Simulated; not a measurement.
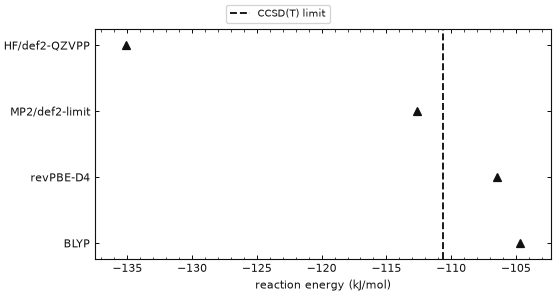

Electronic reaction energy of CH₅FInNO (C[O][In]([NH2])[F]) + HBr (Br) → InNH₂BrF ([NH2][In]([F])[Br]) + CH₄O (CO) (SMILES in brackets) at several levels (functionals in def2-TZVPP unless a basis is named), isolated molecules at PBE0-D4 triple-zeta geometries, minima by their frequencies, no zero-point or thermal terms. The line is frozen-core CCSD(T) at the basis limit (MP2 extrapolated from triple and quadruple zeta, plus CCSD(T) less MP2 in a smaller set). No dispersion term is added to BLYP. Core potentials past Kr.

### What range do the values span, the line included?

From −135.1 kJ/mol (HF/def2-QZVPP) to −104.7 kJ/mol (BLYP).

### What do zero-point energy and temperature add?

Zero-point change 12.8 kJ/mol; at 298.15 K and 1 bar the CCSD(T) limit plus thermal terms gives an enthalpy of reaction of −100.3 and a free energy of −102.2 kJ/mol (harmonic PBE0-D4 modes, ideal gas).

Caveats: no scalar relativity up to krypton; outer-core shells are correlated without core-valence functions, which makes the correlated values less sure; spin-orbit coupling is left out, and with In it can shift these values; one conformer of each flexible molecule.
